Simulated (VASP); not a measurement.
**GW-BSE spectrum of BaTiO3 (Barioperovskite)**

Wanted: the lowest vertical excitons of BaTiO3 (Barioperovskite) and its absorption. The cell has space group Amm2. The start is a cell from a database of measured crystal structures.

Program: VASP 6.6.1. Level of theory: LDA, no spin polarisation; plane waves and PAW (Ba_sv_GW, Ti_sv_GW, O_GW), in the first sound run; inputs show where later runs differ. Results are calculated unless marked as measured.

## 1. Starting point

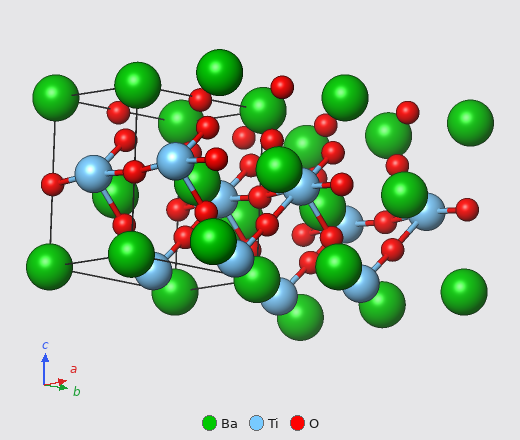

Start, viewed from a free direction; barium green, titanium blue, oxygen red. 2×2×1 cells are drawn. This picture shows the conventional cell, with its axes. Some periodic images of atoms are drawn too.

Coordinates:

```cif
data_structure
_symmetry_space_group_name_H-M 'P 1'
_symmetry_Int_Tables_number 1
_cell_length_a 3.9855
_cell_length_b 4.0178
_cell_length_c 4.0178
_cell_angle_alpha 89.834
_cell_angle_beta 90.000
_cell_angle_gamma 90.000
_cell_volume 64.34
loop_
_atom_site_label
_atom_site_type_symbol
_atom_site_fract_x
_atom_site_fract_y
_atom_site_fract_z
_atom_site_occupancy
Ba1 Ba 0.00000 0.00000 0.00000 1
Ti2 Ti 0.50000 0.51240 0.51240 1
O3 O 0.00000 0.48740 0.48740 1
O4 O 0.50000 0.50524 0.99184 1
O5 O 0.50000 0.99184 0.50524 1
```

## 2. Ground state

The orbitals come from a self-consistent LDA run with a tight EDIFF and a narrow smearing. KPOINTS_OPT adds the bands along a path, which shows whether the mesh holds the band edges.

Input file INCAR:

```
SYSTEM = BaTiO3
PREC = Accurate
ENCUT = 440
EDIFF = 1E-08
NELM = 100
ISMEAR = 0
SIGMA = 0.01
LREAL = .FALSE.
ALGO = Normal
GGA = CA
NBANDS = 26
LASPH = .TRUE.
LORBIT = 11
LWAVE = .TRUE.
LCHARG = .FALSE.
KPAR = 8
```

Input file POSCAR:

```
BaTiO3
1.0
    3.9855000000      0.0000000000      0.0000000000
    0.0000000000      2.8369000000      2.8451500000
    0.0000000000     -2.8369000000      2.8451500000
Ba Ti O
1 1 3
Direct
    0.0000000000      0.0000000000      0.0000000000
    0.5000000000      0.5124000000      0.5124000000
    0.0000000000      0.4874000000      0.4874000000
    0.5000000000      0.5052400000      0.9918400000
    0.5000000000      0.9918400000      0.5052400000
```

Input file KPOINTS:

```
Automatic mesh
0
Gamma
6 6 6
0 0 0
```

Input file KPOINTS_OPT:

```
Line mode
12
Line-mode
Reciprocal
  0.00000000   0.00000000   0.00000000 GAMMA
  0.00000000   0.49855227  -0.49855227 X

  0.00000000   0.49855227  -0.49855227 X
  0.00000000   0.00000000  -0.50000000 S

  0.00000000   0.00000000  -0.50000000 S
 -0.50000000   0.00000000  -0.50000000 R

 -0.50000000   0.00000000  -0.50000000 R
 -0.50000000   0.49855227  -0.49855227 A

 -0.50000000   0.49855227  -0.49855227 A
 -0.50000000   0.00000000   0.00000000 Z

 -0.50000000   0.00000000   0.00000000 Z
  0.00000000   0.00000000   0.00000000 GAMMA

  0.00000000   0.00000000   0.00000000 GAMMA
  0.00000000  -0.50000000  -0.50000000 Y

  0.00000000  -0.50000000  -0.50000000 Y
  0.00000000  -0.49855227  -0.50144773 X1

  0.00000000  -0.49855227  -0.50144773 X1
 -0.50000000  -0.49855227  -0.50144773 A1

 -0.50000000  -0.49855227  -0.50144773 A1
 -0.50000000  -0.50000000  -0.50000000 T

 -0.50000000  -0.50000000  -0.50000000 T
  0.00000000  -0.50000000  -0.50000000 Y

 -0.50000000   0.00000000   0.00000000 Z
 -0.50000000  -0.50000000  -0.50000000 T
```

The projector-augmented-wave data sets are Ba_sv_GW, Ti_sv_GW and O_GW (LDA family, release 64).

Run with:

```bash
$ mpirun -np 8 vasp_std
```

Log:

```text
[banner, memory and clock lines left out]
running    8 mpi-ranks, on    1 nodes
 distrk:  each k-point on    1 cores,    8 groups
 distr:  one band on    1 cores,    1 groups

 POSCAR found type information on POSCAR BaTiO
 POSCAR found :  3 types and       5 ions
|                                                                             |
|           W    W    AA    RRRRR   N    N  II  N    N   GGGG   !!!           |
|           W    W   A  A   R    R  NN   N  II  NN   N  G    G  !!!           |
|           W    W  A    A  R    R  N N  N  II  N N  N  G       !!!           |
|           W WW W  AAAAAA  RRRRR   N  N N  II  N  N N  G  GGG   !            |
|           WW  WW  A    A  R   R   N   NN  II  N   NN  G    G                |
|           W    W  A    A  R    R  N    N  II  N    N   GGGG   !!!           |
|                                                                             |
|     For optimal performance we recommend to set                             |
|       NCORE = 2 up to number-of-cores-per-socket                            |
|     NCORE specifies how many cores store one orbital (NPAR=cpu/NCORE).      |
|     This setting can greatly improve the performance of VASP for DFT.       |
|     The default, NCORE=1 might be grossly inefficient on modern             |
|     multi-core architectures or massively parallel machines. Do your        |
|     Unfortunately you need to use the default for GW and RPA                |
|     calculations (for HF NCORE is supported but not extensively tested      |
|     yet).                                                                   |
|                                                                             |

 LDA part: xc-table for (Slater(with rela. corr.)+CA(PZ))
 , standard interpolation
 POSCAR, INCAR and KPOINTS ok, starting setup
 FFT: planning ... GRIDC
 FFT: planning ... GRID_SOFT
 FFT: planning ... GRID
 WAVECAR not read
 entering main loop
       N       E                     dE             d eps       ncg     rms          rms(c)
DAV:   1     0.652123077177E+03    0.65212E+03   -0.16670E+04  2744   0.148E+03
DAV:   2     0.646911316993E+02   -0.58743E+03   -0.56552E+03  4714   0.697E+02
DAV:   3    -0.578135012072E+02   -0.12250E+03   -0.11636E+03  4592   0.289E+02
DAV:   4    -0.635661852943E+02   -0.57527E+01   -0.57080E+01  4248   0.641E+01
DAV:   5    -0.638520595683E+02   -0.28587E+00   -0.28479E+00  4840   0.183E+01    0.255E+01
DAV:   6    -0.501493828920E+02    0.13703E+02   -0.84686E+01  5088   0.952E+01    0.145E+01
DAV:   7    -0.497490369527E+02    0.40035E+00   -0.11183E+01  5000   0.434E+01    0.209E+01
DAV:   8    -0.499687836230E+02   -0.21975E+00   -0.40163E-01  4968   0.646E+00    0.235E+01
DAV:   9    -0.496688014425E+02    0.29998E+00   -0.36284E-01  4926   0.707E+00    0.111E+01
DAV:  10    -0.494550575948E+02    0.21374E+00   -0.73381E-01  4616   0.106E+01    0.516E+00
DAV:  11    -0.495142133896E+02   -0.59156E-01   -0.21556E-01  4876   0.592E+00    0.812E+00
DAV:  12    -0.494539849446E+02    0.60228E-01   -0.16340E-01  4436   0.635E+00    0.314E+00
DAV:  13    -0.494525662184E+02    0.14187E-02   -0.11797E-02  4952   0.139E+00    0.220E+00
DAV:  14    -0.494524071105E+02    0.15911E-03   -0.51420E-04  4928   0.291E-01    0.198E+00
DAV:  15    -0.494524884826E+02   -0.81372E-04   -0.35554E-04  4672   0.325E-01    0.110E+00
DAV:  16    -0.494523867780E+02    0.10170E-03   -0.11263E-04  4720   0.171E-01    0.524E-01
DAV:  17    -0.494523630897E+02    0.23688E-04   -0.56008E-05  4472   0.769E-02    0.255E-01
DAV:  18    -0.494523486365E+02    0.14453E-04   -0.38315E-05  4776   0.102E-01    0.839E-02
DAV:  19    -0.494523486172E+02    0.19273E-07   -0.24029E-06  4272   0.189E-02    0.521E-02
DAV:  20    -0.494523484627E+02    0.15445E-06   -0.44287E-07  5056   0.101E-02    0.695E-03
DAV:  21    -0.494523484505E+02    0.12273E-07   -0.30572E-08  3328   0.176E-03    0.283E-03
DAV:  22    -0.494523484453E+02    0.51532E-08   -0.13602E-08  2672   0.164E-03
   1 F= -.49452348E+02 E0= -.49452348E+02  d E =-.129971E-69
 Start KPOINTS_OPT (optional k-point list driver)
k-point batch [1-52\144]
       N       E                     dE             ncg
DAV:   1     0.176915107729E+05   -0.36817E+05     2728
DAV:   2    -0.115911434950E+05   -0.29283E+05     4532
DAV:   3    -0.175554313634E+05   -0.59643E+04     4582
DAV:   4    -0.179930743623E+05   -0.43764E+03     4584
DAV:   5    -0.180108644408E+05   -0.17790E+02     4632
DAV:   6    -0.180117169870E+05   -0.85255E+00     4728
DAV:   7    -0.180117577701E+05   -0.40783E-01     4600
DAV:   8    -0.180117601278E+05   -0.23577E-02     4656
DAV:   9    -0.180117602226E+05   -0.94786E-04     4600
DAV:  10    -0.180117602272E+05   -0.46268E-05     4528
DAV:  11    -0.180117602274E+05   -0.20342E-06     3240
DAV:  12    -0.180117602274E+05   -0.12882E-07     2816
DAV:  13    -0.180117602274E+05   -0.41036E-08     2776
[...]
k-point batch [105-144\144]
       N       E                     dE             ncg
DAV:   1     0.292631842482E+05   -0.39070E+05     2088
DAV:   2     0.665661248922E+04   -0.22607E+05     3432
DAV:   3     0.186722628523E+04   -0.47894E+04     3512
DAV:   4     0.154812988137E+04   -0.31910E+03     3488
DAV:   5     0.153498978863E+04   -0.13140E+02     3712
DAV:   6     0.153457211999E+04   -0.41767E+00     3592
DAV:   7     0.153454809565E+04   -0.24024E-01     3632
DAV:   8     0.153454704144E+04   -0.10542E-02     3536
DAV:   9     0.153454698800E+04   -0.53440E-04     3672
DAV:  10     0.153454698608E+04   -0.19218E-05     3464
DAV:  11     0.153454698599E+04   -0.88670E-07     2624
DAV:  12     0.153454698599E+04   -0.74406E-08     2160
 writing wavefunctions
```

Wall time 17 s (8 MPI ranks of AMD EPYC 9R45, shared host); peak memory 2 GiB.

The logs omit lines about the potential files and the build; timing stands in the text.

Parts of OUTCAR (step 2):

```text
ion  position               nearest neighbor table
   1  0.000  0.000  0.000-
   2  0.500  0.512  0.512-   4 1.93   5 1.93   3 2.00   3 2.00   5 2.09   4 2.09
   3  0.000  0.487  0.487-   2 2.00   2 2.00
   4  0.500  0.505  0.992-   2 1.93   2 2.09
   5  0.500  0.992  0.505-   2 1.93   2 2.09

  LATTYP: Found a base centered orthorhombic cell.
 ALAT       =     5.6738000000
 B/A-ratio  =     1.0029081039
 C/A-ratio  =     0.7024392823

 Subroutine GETGRP returns: Found  4 space group operations
 (whereof  4 operations were pure point group operations)

The static configuration has the point symmetry C_2v.

 Found     52 irreducible k-points:

   k-points           NKPTS =     52   k-points in BZ     NKDIM =     52   number of bands    NBANDS=     26

   dimension x,y,z NGX =    28 NGY =   28 NGZ =   28
   dimension x,y,z NGXF=    56 NGYF=   56 NGZF=   56

   ENCUT  =  440.0 eV  32.34 Ry    5.69 a.u.   6.82  6.87  6.87*2*pi/ulx,y,z

   NELECT =      40.0000    total number of electrons

 k-points in reciprocal lattice and weights: Automatic mesh
   0.00000000  0.00000000  0.00000000       0.005
   0.16666667  0.00000000  0.00000000       0.009
   0.33333333  0.00000000  0.00000000       0.009
   0.50000000  0.00000000  0.00000000       0.005
   0.00000000  0.16666667  0.00000000       0.019
   0.16666667  0.16666667  0.00000000       0.037
   0.33333333  0.16666667  0.00000000       0.037
   0.50000000  0.16666667  0.00000000       0.019
   0.00000000  0.33333333  0.00000000       0.019
[...]
0.33333333  0.50000000  0.50000000       0.009
   0.50000000  0.50000000  0.50000000       0.005

 average (electrostatic) potential at core
       1 -69.0232       2 -97.1618       3 -69.3678       4 -69.3948       5 -69.3948

 E-fermi :   5.1315

 k-point     1 :       0.0000    0.0000    0.0000
  band No.  band energies     occupation
    ...
     16       3.8237      2.00000
     17       3.8785      2.00000
     18       4.6853      2.00000
     19       4.7967      2.00000
     20       4.8426      2.00000
     21       6.8257      0.00000
     22       6.8894      0.00000
     23       7.0538      0.00000
     24       9.1133      0.00000
     25       9.1625      0.00000
    ...

 k-point     2 :       0.1667    0.0000    0.0000
  band No.  band energies     occupation
    ...
     16       3.5625      2.00000
     17       3.6353      2.00000
     18       4.1817      2.00000
     19       4.6573      2.00000
     20       4.6931      2.00000
     21       6.8984      0.00000
     22       7.3490      0.00000
     23       7.3677      0.00000
     24       9.1139      0.00000
     25       9.8314      0.00000
    ...

 k-point     3 :       0.3333    0.0000    0.0000
  band No.  band energies     occupation
    ...
     16       3.1817      2.00000
     17       3.2903      2.00000
     18       3.4909      2.00000
     19       4.3505      2.00000
     20       4.3815      2.00000
     21       6.9665      0.00000
     22       8.1381      0.00000
     23       8.2094      0.00000
     24       9.1079      0.00000
     25      10.6567      0.00000
    ...

  Total       -4.4872869     -4.4264457     -4.6841346      0.0000000      0.0000000      0.0000000
  in kB     -111.7461114   -110.2309932   -116.6481749      0.0000000      0.0000000      0.0000000
  external PRESSURE =    -112.8750932 kB  Pullay stress =       0.0000000 kB

  energy-cutoff  :      440.00
  volume of cell :       64.34
      direct lattice vectors                 reciprocal lattice vectors
     3.985500000  0.000000000  0.000000000     0.250909547  0.000000000  0.000000000
     0.000000000  2.836900000  2.845150000     0.000000000  0.176248722  0.175737659
     0.000000000 -2.836900000  2.845150000     0.000000000 -0.176248722  0.175737659

 POSITION                                       TOTAL-FORCE (eV/Angst)
 -----------------------------------------------------------------------------------
      0.00000      0.00000      0.00000         0.000000      0.000000      0.164837
      1.99275      0.00000      2.91571         0.000000      0.000000      0.234043
      0.00000      0.00000      2.77345         0.000000      0.000000      0.214489
      1.99275     -1.38044      4.25942         0.000000      0.061850     -0.306684
      1.99275      1.38044      4.25942         0.000000     -0.061850     -0.306684
 -----------------------------------------------------------------------------------
    total drift:                                0.000000     -0.000004     -0.000277

  FREE ENERGIE OF THE ION-ELECTRON SYSTEM (eV)
  ---------------------------------------------------
  free  energy   TOTEN  =       -49.4523484453 eV

  energy  without entropy=      -49.4523484453  energy(sigma->0) =      -49.45234845

 total charge
# of ion       s       p       d       f       tot
--------------------------------------------------
    1        2.466   5.715   0.316   0.078   8.574
    2        2.215   6.120   1.434   0.036   9.805
    3        1.535   3.406   0.000   0.000   4.941
    4        1.536   3.405   0.000   0.000   4.941
    5        1.536   3.405   0.000   0.000   4.941
--------------------------------------------------
tot          9.289  22.051   1.750   0.114  33.203

[... 3 further parts left out ...]
```

This step gave:

```
free energy (TOTEN)               : -49.45 eV
Fermi energy                      : 5.131 eV
pressure                          : -11.29 GPa
least gap on mesh and path        : 1.817 eV
least direct gap on mesh and path : 1.983 eV
```

The highest empty bands on the path are converged less tightly, to about 0.1 eV. Electronic bands along the path, in eV, zero at the valence-band top; v1 is the highest filled band, c1 the lowest empty one:

```csv
point,v4,v3,v2,v1,c1,c2,c3,c4
Γ,-1.13,-0.32,-0.21,-0.17,1.82,1.88,2.04,4.12
X,-1.65,-0.87,-0.83,-0.10,3.56,3.62,3.97,4.97
S,-1.85,-1.68,-0.80,-0.71,2.05,3.54,3.57,4.14
R,-1.70,-0.86,-0.84,-0.05,3.57,3.59,3.97,4.84
A,-2.33,-0.05,-0.01,0.00,4.18,4.23,4.24,6.66
Z,-1.82,-1.74,-0.80,-0.75,1.99,3.52,3.60,4.08
Γ,-1.13,-0.32,-0.21,-0.17,1.82,1.88,2.04,4.12
Y,-1.65,-0.87,-0.83,-0.10,3.56,3.62,3.97,4.97
X1,-1.65,-0.87,-0.83,-0.10,3.56,3.62,3.97,4.97
A1,-2.33,-0.05,-0.01,0.00,4.18,4.23,4.24,6.65
T,-2.33,-0.05,-0.01,0.00,4.18,4.23,4.24,6.65
Y,-1.65,-0.87,-0.83,-0.10,3.56,3.62,3.97,4.97
jump to Z,-1.82,-1.74,-0.80,-0.75,1.99,3.52,3.60,4.08
T,-2.33,-0.05,-0.01,0.00,4.18,4.23,4.24,6.65
```

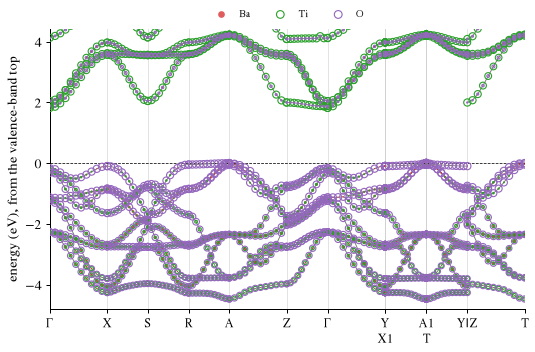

Electronic bands along the path; dots are coloured as in the legend, and their area grows with the weight.

The cell has a gap of 1.82 eV on mesh and path and a pressure of -11.3 GPa, which holds the misfit of the given cell and coordinates with this functional, and any error of cutoff, mesh and data sets. Spin-orbit coupling is left out, which can shift or reorder these edges. Forces of up to 0.31 eV/Å remain in these settings.

## 3. Empty bands

ALGO = Exact makes the empty bands from the converged ground state in one step. LOPTICS writes the k-derivatives of the orbitals (WAVEDER), which give the long-wavelength limit of the screening.

Input file INCAR:

```
SYSTEM = BaTiO3
PREC = Accurate
ENCUT = 440
ISMEAR = 0
SIGMA = 0.01
LREAL = .FALSE.
GGA = CA
NBANDS = 152
LASPH = .TRUE.
ALGO = Exact
NELM = 1
LWAVE = .TRUE.
LCHARG = .FALSE.
LOPTICS = .TRUE.
NEDOS = 1000
CSHIFT = 0.1
```

POSCAR is that of step 2.

KPOINTS is that of step 2.

Run with:

```bash
$ mpirun -np 8 vasp_std
```

Log:

```text
[banner, memory and clock lines left out]
running    8 mpi-ranks, on    1 nodes
 distrk:  each k-point on    8 cores,    1 groups
 distr:  one band on    1 cores,    8 groups

 POSCAR found type information on POSCAR BaTiO
 POSCAR found :  3 types and       5 ions
 [... a notice as in an earlier step ...]

 LDA part: xc-table for (Slater(with rela. corr.)+CA(PZ))
 , standard interpolation
 found WAVECAR, reading the header
  number of bands has changed, file:    26 present:   152
  trying to continue reading WAVECAR, but it might fail
 POSCAR, INCAR and KPOINTS ok, starting setup
 FFT: planning ... GRIDC
 FFT: planning ... GRID_SOFT
 FFT: planning ... GRID
 reading WAVECAR
 random initialization beyond band           26
 the WAVECAR file was read successfully
 initial charge from wavefunction
 entering main loop
       N       E                     dE             d eps       ncg     rms          rms(c)
DIA:   1    -0.494523484774E+02   -0.49452E+02    0.00000E+00     0   0.000E+00
   1 F= -.49452348E+02 E0= -.49452348E+02  d E =-.374415E-44
 writing wavefunctions
 optical routines
 imaginary and real dielectric function
 recalculating local potential from charge density
 direction            1
 direction            2
 direction            3
```

The job ended after 30 s (8 MPI ranks; peak memory 3.4 GiB; 3.9 min of CPU time).

From OUTCAR (step 3):

```text
The static configuration has the point symmetry C_2v.

 Found     52 irreducible k-points:

   k-points           NKPTS =     52   k-points in BZ     NKDIM =     52   number of bands    NBANDS=    152

   NELECT =      40.0000    total number of electrons

 E-fermi :   5.1046

 k-point     1 :       0.0000    0.0000    0.0000
  band No.  band energies     occupation
    ...
     16       3.8236      2.00000
     17       3.8783      2.00000
     18       4.6852      2.00000
     19       4.7966      2.00000
     20       4.8425      2.00000
     21       6.8259      0.00000
     22       6.8896      0.00000
     23       7.0540      0.00000
     24       9.1135      0.00000
     25       9.1620      0.00000
    ...

 k-point     2 :       0.1667    0.0000    0.0000
  band No.  band energies     occupation
    ...
     16       3.5624      2.00000
     17       3.6352      2.00000
     18       4.1816      2.00000
     19       4.6572      2.00000
     20       4.6930      2.00000
     21       6.8987      0.00000
     22       7.3492      0.00000
     23       7.3679      0.00000
     24       9.1141      0.00000
     25       9.8269      0.00000
    ...

  Total       -4.4867998     -4.4260033     -4.6836812      0.0000000      0.0000000      0.0000000
  in kB     -111.7339809   -110.2199760   -116.6368819      0.0000000      0.0000000      0.0000000
  external PRESSURE =    -112.8636129 kB  Pullay stress =       0.0000000 kB

 POSITION                                       TOTAL-FORCE (eV/Angst)
 -----------------------------------------------------------------------------------
      0.00000      0.00000      0.00000         0.000000     -0.000000      0.164874
      1.99275      0.00000      2.91571         0.000000     -0.000000      0.233815
      0.00000      0.00000      2.77345         0.000000     -0.000000      0.214477
      1.99275     -1.38044      4.25942         0.000000      0.061750     -0.306583
      1.99275      1.38044      4.25942         0.000000     -0.061750     -0.306583
 -----------------------------------------------------------------------------------
    total drift:                                0.000000     -0.000004     -0.000204

  FREE ENERGIE OF THE ION-ELECTRON SYSTEM (eV)
  ---------------------------------------------------
  free  energy   TOTEN  =       -49.4523484774 eV

  energy  without entropy=      -49.4523484774  energy(sigma->0) =      -49.45234848

 plasma frequency squared (from intraband transitions) (eV^2)
  --------------------------------------------------------------------------------------
       0.000       0.000       0.000
       0.000       0.000       0.000
       0.000       0.000       0.000

[... 7 parts as in an earlier step ...]

[... 5 further parts left out ...]
```

WAVECAR now holds 152 bands for 40 electrons. Its independent-particle dielectric tensor has xx, yy, zz = 6.8, 6.8, 6.7 on this mesh, which isn't tested for convergence in mesh or bands and lacks local fields.

(Part 1 of 4 ends here.)

[Lines on the potential files, build, host, timing and source positions are cut from VASP's logs without a mark.]

[Logs are printed without paths, hosts, clocks, repeated set-up lines and the standing remarks that a program may print on its own settings, such as how far it seeks lower states.]

[Hosts, paths, dates, database ids (printed as entryN), source tags and the programs' standing remarks are cut or masked in the printed files.]

[Pressures printed for these runs are not shown converged in the cutoff: they can be off by several GPa and have the wrong sign.]

[In band tables of VASP the shares of atoms and orbitals are scaled to a sum of 1 inside the atoms' spheres.]
